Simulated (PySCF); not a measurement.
# NH3: NMR shifts at several levels of theory

How much do the NMR shifts of NH3 (`N`) depend on the level of theory, and what does each level cost?

Programs: PySCF 2.14.0, with density-fitted response routines of our own. Each step states its level of theory. These are calculated values for one molecule in the gas phase, unless marked as measured. Atoms are numbered from 0 throughout.

**1. Starting geometry**

4 atoms, charge 0, multiplicity 1; geometry from: MMFF94s.

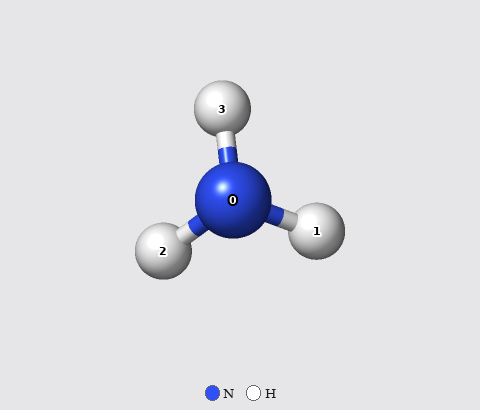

As it starts; nitrogen blue, hydrogen white, atoms numbered.

**2. Relaxing the molecule at PBE0-D3(BJ)/def2-SVP**

The job: settings as JSON, then the geometry in Å.

```
{"job": {"xc": "PBE0", "basis": "def2-SVP", "d3": "d3bj", "grid": 1, "kind": "geom"}, "charge": 0, "multiplicity": 1}
N      0.000984    -0.004153     0.295564
H     -0.578751    -0.739142    -0.107001
H     -0.352468     0.872500    -0.085109
H      0.930235    -0.129204    -0.103455
```

Standard output:

```text
step   0  E = -56.44132429  max force = 0.002099
step   1  E = -56.44134604  max force = 0.000546
step   2  E = -56.44134715  max force = 0.000271
optimisation converged
```

Run time: 1.1 s. Hardware: 1 thread, shared host.

The steps of the relaxation:

| step | energy from step 0 (eV) | largest force component (eV/Å) |
| --- | --- | --- |
| 0 | 0.0000 | 0.1079 |
| 1 | -0.0006 | 0.0281 |
| 2 | -0.0006 | 0.0139 |

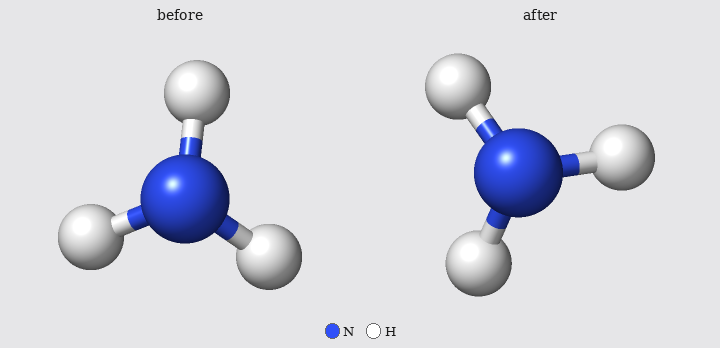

Before and after, at one scale.

Close pairs (by a distance rule), those that changed most:

| bond | before (Å) | after (Å) | change (Å) |
| --- | --- | --- | --- |
| N0–H3 | 1.019 | 1.020 | +0.001 |
| N0–H1 | 1.019 | 1.020 | +0.001 |
| N0–H2 | 1.019 | 1.020 | +0.001 |

The next job starts from the end point, and lists it.

| at the end point | value |
| --- | --- |
| point group (found at 0.08 Å tolerance) | C3v |
| rotational constants (GHz, main isotopes) | 292.0, 292.0, 190.8 |
| dipole moment (D) | 1.79 |

**3. NMR shieldings: PBE/pcSseg-2**

The job: settings as JSON, then the geometry in Å.

```
{"job": {"kind": "nmr", "xc": "PBE", "basis": "pcSseg-2", "pop": false}, "charge": 0, "multiplicity": 1}
N      0.004882    -0.004355     0.303073
H      0.078569    -0.931059    -0.115780
H     -0.849338     0.398106    -0.081591
H      0.765859     0.537376    -0.105697
```

Method: GIAO PBE/pcSseg-2 NMR shielding, non-relativistic, gas phase.

Standard output:

```text
coarse grid: 2928 points
cycle   1  E = -56.4613412101  dE = -6.579e-02  |g| = 4.771e-01  |ddm| = 1.069e+00
cycle   2  E = -56.3259674865  dE =  1.354e-01  |g| = 9.019e-01  |ddm| = 8.800e-01
cycle   3  E = -56.5116417639  dE = -1.857e-01  |g| = 2.164e-02  |ddm| = 6.108e-01
cycle   4  E = -56.5117393423  dE = -9.758e-05  |g| = 5.942e-03  |ddm| = 1.982e-02
cycle   5  E = -56.5117458835  dE = -6.541e-06  |g| = 4.831e-04  |ddm| = 6.468e-03
final grid: 27112 points
cycle   6  E = -56.5123952617  dE = -2.405e-05  |g| = 9.054e-03  |ddm| = 1.258e-02
cycle   7  E = -56.5123549579  dE =  4.030e-05  |g| = 1.663e-02  |ddm| = 1.187e-02
cycle   8  E = -56.5124116264  dE = -5.667e-05  |g| = 3.558e-04  |ddm| = 8.376e-03
cycle   9  E = -56.5124116496  dE = -2.322e-08  |g| = 3.603e-05  |ddm| = 3.902e-04
cycle  10  E = -56.5124116499  dE = -2.929e-10  |g| = 4.323e-06  |ddm| = 4.613e-05
converged SCF energy = -56.5124116499

GIAO shielding tensors (ppm)
atom      isotropic    diamagn.    paramagn.     s11        s22        s33       span
  0 N      261.041     315.030     -53.989    227.538    277.792    277.794     50.256
  1 H       31.634      31.365       0.269     26.113     26.829     41.958     15.845
  2 H       31.634      31.365       0.268     26.113     26.829     41.959     15.845
  3 H       31.634      31.365       0.268     26.113     26.829     41.958     15.845
```

Run time: 1.2 s. Hardware: 1 thread, shared host.

The references, computed at this level on geometries of the same kind, shield at (ppm): ¹H TMS 31.18, ¹⁵N NH3 261.0. Their shielding less the atom's gives the shift. The references are single molecules in the gas phase, so shifts against H2O, NH3, PH3, H3PO4 or CFCl3 are not on the usual liquid scales and can be off by tens of ppm. This molecule is itself the reference for ¹⁵N, where its shift is zero by definition. Atoms listed in one row are averaged.

| atoms | environment | σ (ppm) | δ (ppm) |
| --- | --- | --- | --- |
| H1, H2, H3 | hydrogen on a nitrogen | 31.63 | -0.46 |
| N0 | nitrogen bonded to 3 H | 261.0 | 0.0 |

**4. NMR shieldings: KT2/pcSseg-2**

The job: settings as JSON, then the geometry in Å.

```
{"job": {"kind": "nmr", "xc": "KT2", "basis": "pcSseg-2", "pop": false}, "charge": 0, "multiplicity": 1}
N      0.004882    -0.004355     0.303073
H      0.078569    -0.931059    -0.115780
H     -0.849338     0.398106    -0.081591
H      0.765859     0.537376    -0.105697
```

Level: GIAO KT2/pcSseg-2 NMR shielding, non-relativistic, gas phase.

Standard output:

```text
coarse grid: 2928 points
cycle   1  E = -57.3866239777  dE = -6.654e-02  |g| = 4.597e-01  |ddm| = 1.047e+00
cycle   2  E = -57.2772428407  dE =  1.094e-01  |g| = 8.209e-01  |ddm| = 8.012e-01
cycle   3  E = -57.4349292273  dE = -1.577e-01  |g| = 1.617e-02  |ddm| = 5.447e-01
cycle   4  E = -57.4349918131  dE = -6.259e-05  |g| = 5.284e-03  |ddm| = 1.461e-02
cycle   5  E = -57.4349969514  dE = -5.138e-06  |g| = 7.914e-04  |ddm| = 5.606e-03
final grid: 27112 points
cycle   6  E = -57.4354544591  dE = -8.634e-05  |g| = 4.803e-03  |ddm| = 3.158e-02
cycle   7  E = -57.4354465950  dE =  7.864e-06  |g| = 7.520e-03  |ddm| = 7.128e-03
cycle   8  E = -57.4354585834  dE = -1.199e-05  |g| = 5.921e-04  |ddm| = 4.386e-03
cycle   9  E = -57.4354586549  dE = -7.148e-08  |g| = 8.791e-05  |ddm| = 3.238e-04
cycle  10  E = -57.4354586564  dE = -1.536e-09  |g| = 7.410e-06  |ddm| = 1.114e-04
cycle  11  E = -57.4354586564  dE = -1.380e-11  |g| = 8.961e-07  |ddm| = 9.255e-06
converged SCF energy = -57.4354586564

GIAO shielding tensors (ppm)
atom      isotropic    diamagn.    paramagn.     s11        s22        s33       span
  0 N      260.117     313.311     -53.193    229.223    275.564    275.566     46.343
  1 H       31.654      31.332       0.322     26.150     26.915     41.898     15.748
  2 H       31.654      31.333       0.322     26.150     26.915     41.898     15.748
  3 H       31.654      31.332       0.322     26.150     26.915     41.898     15.748
```

Run time: 1.8 s. Hardware: 1 thread, shared host.

In short: δ N0 0.0, H1 -0.48 ppm (means over like atoms).

**5. Nuclear shieldings: KT3/pcSseg-2**

The job: settings as JSON, then the geometry in Å.

```
{"job": {"kind": "nmr", "xc": "KT3", "basis": "pcSseg-2", "pop": false}, "charge": 0, "multiplicity": 1}
N      0.004882    -0.004355     0.303073
H      0.078569    -0.931059    -0.115780
H     -0.849338     0.398106    -0.081591
H      0.765859     0.537376    -0.105697
```

With the program's defaults for keys left out, this is: GIAO KT3/pcSseg-2 NMR shielding, non-relativistic, gas phase.

Standard output:

```text
coarse grid: 2928 points
cycle   1  E = -57.3404465558  dE = -6.846e-02  |g| = 4.709e-01  |ddm| = 1.047e+00
cycle   2  E = -57.2188414585  dE =  1.216e-01  |g| = 8.493e-01  |ddm| = 8.710e-01
cycle   3  E = -57.3910986596  dE = -1.723e-01  |g| = 1.685e-02  |ddm| = 6.027e-01
cycle   4  E = -57.3911595325  dE = -6.087e-05  |g| = 5.070e-03  |ddm| = 1.947e-02
cycle   5  E = -57.3911642761  dE = -4.744e-06  |g| = 4.469e-04  |ddm| = 4.771e-03
final grid: 27112 points
cycle   6  E = -57.3907415527  dE = -9.017e-05  |g| = 2.119e-03  |ddm| = 2.881e-02
cycle   7  E = -57.3907419003  dE = -3.476e-07  |g| = 9.943e-04  |ddm| = 2.351e-03
cycle   8  E = -57.3907420153  dE = -1.149e-07  |g| = 5.920e-04  |ddm| = 8.637e-04
cycle   9  E = -57.3907420839  dE = -6.865e-08  |g| = 1.800e-04  |ddm| = 3.977e-04
cycle  10  E = -57.3907420909  dE = -6.949e-09  |g| = 5.961e-06  |ddm| = 1.510e-04
cycle  11  E = -57.3907420909  dE = -8.868e-12  |g| = 8.926e-07  |ddm| = 8.342e-06
converged SCF energy = -57.3907420909

GIAO shielding tensors (ppm)
atom      isotropic    diamagn.    paramagn.     s11        s22        s33       span
  0 N      258.706     313.784     -55.078    227.059    274.528    274.531     47.471
  1 H       31.758      31.376       0.382     26.281     27.092     41.902     15.621
  2 H       31.758      31.376       0.382     26.281     27.092     41.902     15.621
  3 H       31.758      31.376       0.382     26.281     27.092     41.901     15.621
```

Run time: 1.4 s. Hardware: 1 thread, shared host.

Key values: δ N0 0.0, H1 -0.40 ppm (means over like atoms).

**6. Shielding tensors: B3LYP/pcSseg-2**

The job: settings as JSON, then the geometry in Å.

```
{"job": {"kind": "nmr", "xc": "B3LYP", "basis": "pcSseg-2", "pop": false}, "charge": 0, "multiplicity": 1}
N      0.004882    -0.004355     0.303073
H      0.078569    -0.931059    -0.115780
H     -0.849338     0.398106    -0.081591
H      0.765859     0.537376    -0.105697
```

With the program's defaults for keys left out, this is: GIAO B3LYP/pcSseg-2 NMR shielding, non-relativistic, gas phase.

Standard output:

```text
coarse grid: 2928 points
cycle   1  E = -56.5514094731  dE = -9.130e-02  |g| = 4.083e-01  |ddm| = 1.072e+00
cycle   2  E = -56.5069671119  dE =  4.444e-02  |g| = 6.123e-01  |ddm| = 6.302e-01
cycle   3  E = -56.5881182999  dE = -8.115e-02  |g| = 1.895e-02  |ddm| = 3.754e-01
cycle   4  E = -56.5881882188  dE = -6.992e-05  |g| = 3.550e-03  |ddm| = 1.686e-02
cycle   5  E = -56.5881903393  dE = -2.121e-06  |g| = 3.411e-04  |ddm| = 2.817e-03
final grid: 27112 points
cycle   6  E = -56.5895908814  dE = -1.678e-05  |g| = 4.255e-03  |ddm| = 9.098e-03
cycle   7  E = -56.5895865576  dE =  4.324e-06  |g| = 6.272e-03  |ddm| = 4.712e-03
cycle   8  E = -56.5895944621  dE = -7.905e-06  |g| = 1.165e-04  |ddm| = 3.058e-03
cycle   9  E = -56.5895944644  dE = -2.316e-09  |g| = 2.862e-05  |ddm| = 9.212e-05
cycle  10  E = -56.5895944646  dE = -1.634e-10  |g| = 2.926e-06  |ddm| = 3.908e-05
converged SCF energy = -56.5895944646

GIAO shielding tensors (ppm)
atom      isotropic    diamagn.    paramagn.     s11        s22        s33       span
  0 N      258.517     313.568     -55.051    226.465    274.541    274.544     48.079
  1 H       31.595      31.341       0.255     26.053     26.841     41.891     15.838
  2 H       31.595      31.341       0.254     26.053     26.841     41.891     15.838
  3 H       31.595      31.341       0.254     26.053     26.841     41.891     15.838
```

Run time: 1.5 s. Hardware: 1 thread, shared host.

This run: δ N0 0.0, H1 -0.21 ppm (means over like atoms).

**7. Nuclear shieldings: mPW1PW91/pcSseg-2**

The job: settings as JSON, then the geometry in Å.

```
{"job": {"kind": "nmr", "xc": "mPW1PW91", "basis": "pcSseg-2", "pop": false}, "charge": 0, "multiplicity": 1}
N      0.004882    -0.004355     0.303073
H      0.078569    -0.931059    -0.115780
H     -0.849338     0.398106    -0.081591
H      0.765859     0.537376    -0.105697
```

Method: GIAO mPW1PW91/pcSseg-2 NMR shielding, non-relativistic, gas phase.

Standard output:

```text
coarse grid: 2928 points
cycle   1  E = -56.5386181904  dE = -1.022e-01  |g| = 3.778e-01  |ddm| = 1.068e+00
cycle   2  E = -56.5146789735  dE =  2.394e-02  |g| = 5.106e-01  |ddm| = 5.315e-01
cycle   3  E = -56.5701405919  dE = -5.546e-02  |g| = 1.800e-02  |ddm| = 3.007e-01
cycle   4  E = -56.5701985544  dE = -5.796e-05  |g| = 3.031e-03  |ddm| = 1.594e-02
cycle   5  E = -56.5702001545  dE = -1.600e-06  |g| = 2.623e-04  |ddm| = 1.655e-03
final grid: 27112 points
cycle   6  E = -56.5703755780  dE = -1.792e-05  |g| = 4.286e-03  |ddm| = 8.592e-03
cycle   7  E = -56.5703726083  dE =  2.970e-06  |g| = 5.794e-03  |ddm| = 4.506e-03
cycle   8  E = -56.5703793243  dE = -6.716e-06  |g| = 1.122e-04  |ddm| = 2.751e-03
cycle   9  E = -56.5703793267  dE = -2.322e-09  |g| = 3.373e-05  |ddm| = 9.223e-05
cycle  10  E = -56.5703793269  dE = -2.446e-10  |g| = 2.554e-06  |ddm| = 4.264e-05
converged SCF energy = -56.5703793269

GIAO shielding tensors (ppm)
atom      isotropic    diamagn.    paramagn.     s11        s22        s33       span
  0 N      260.485     315.174     -54.690    229.812    275.820    275.823     46.011
  1 H       31.544      31.265       0.279     25.915     26.727     41.991     16.076
  2 H       31.544      31.266       0.279     25.915     26.727     41.991     16.076
  3 H       31.544      31.265       0.279     25.915     26.727     41.991     16.076
```

Run time: 1.5 s. Hardware: 1 thread, shared host.

In short: δ N0 0.0, H1 -0.25 ppm (means over like atoms).

**8. Nuclear shieldings: WP04/pcSseg-2**

The job: settings as JSON, then the geometry in Å.

```
{"job": {"kind": "nmr", "xc": "WP04", "basis": "pcSseg-2", "pop": false}, "charge": 0, "multiplicity": 1}
N      0.004882    -0.004355     0.303073
H      0.078569    -0.931059    -0.115780
H     -0.849338     0.398106    -0.081591
H      0.765859     0.537376    -0.105697
```

Level: GIAO WP04/pcSseg-2 NMR shielding, non-relativistic, gas phase.

Standard output:

```text
coarse grid: 2928 points
cycle   1  E = -57.8685296589  dE = -6.222e-02  |g| = 6.092e-01  |ddm| = 1.058e+00
cycle   2  E = -57.7571294590  dE =  1.114e-01  |g| = 9.192e-01  |ddm| = 8.265e-01
cycle   3  E = -57.9454928240  dE = -1.884e-01  |g| = 2.627e-02  |ddm| = 5.503e-01
cycle   4  E = -57.9456569415  dE = -1.641e-04  |g| = 4.675e-03  |ddm| = 1.587e-02
cycle   5  E = -57.9456605843  dE = -3.643e-06  |g| = 6.793e-04  |ddm| = 3.810e-03
final grid: 27112 points
cycle   6  E = -57.9471807610  dE = -2.988e-05  |g| = 5.749e-03  |ddm| = 1.102e-02
cycle   7  E = -57.9471721890  dE =  8.572e-06  |g| = 8.698e-03  |ddm| = 6.143e-03
cycle   8  E = -57.9471873130  dE = -1.512e-05  |g| = 1.904e-04  |ddm| = 4.003e-03
cycle   9  E = -57.9471873188  dE = -5.830e-09  |g| = 4.939e-05  |ddm| = 1.581e-04
cycle  10  E = -57.9471873193  dE = -4.702e-10  |g| = 3.049e-06  |ddm| = 5.858e-05
converged SCF energy = -57.9471873193

GIAO shielding tensors (ppm)
atom      isotropic    diamagn.    paramagn.     s11        s22        s33       span
  0 N      244.719     315.042     -70.323    215.463    259.346    259.349     43.885
  1 H       31.640      31.323       0.317     26.238     27.377     41.305     15.067
  2 H       31.640      31.324       0.316     26.238     27.377     41.305     15.067
  3 H       31.640      31.323       0.316     26.238     27.377     41.305     15.067
```

Run time: 1.5 s. Hardware: 1 thread, shared host.

In short: δ N0 0.0, H1 -0.03 ppm (means over like atoms).

(Continued in part 2 of 2.)
